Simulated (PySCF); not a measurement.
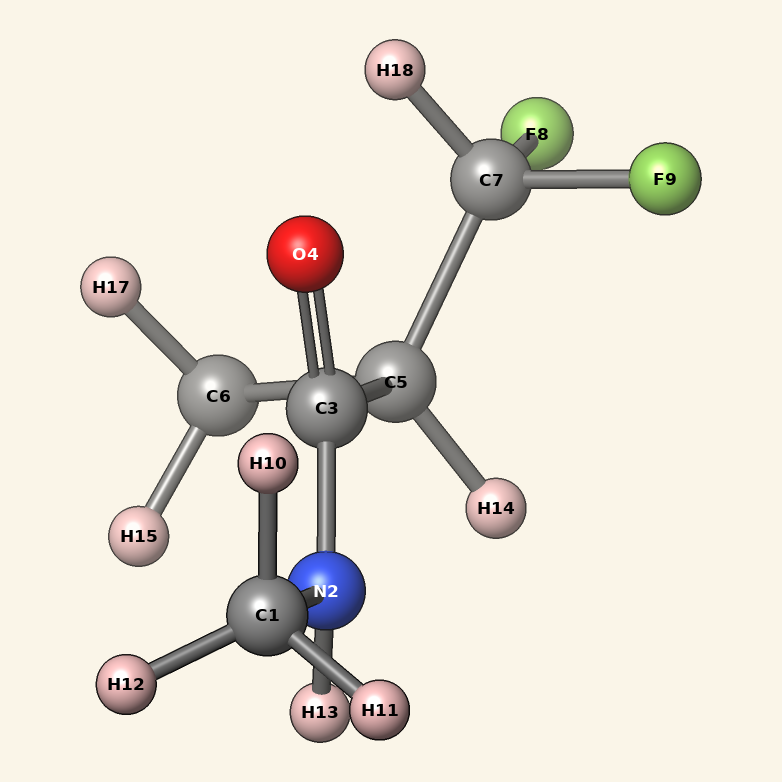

C5 lies behind C3. The molecule seen a little off the C3–C5 bond, C3 in front. Atoms fade into the background with distance from the viewer. Geometry: a frame of a GFN2-xTB molecular-dynamics simulation, not a minimum.

Q: What is the torsion angle O4–C3–C5–C6? The sign is positive where the front bond must turn clockwise to cover the back bond.

A: −98°, about perpendicular.

Timing: the PBE0/pcSseg-1 NMR shielding run behind this (18 atoms in its input) took 77 s of wall time on one thread (processor not recorded).
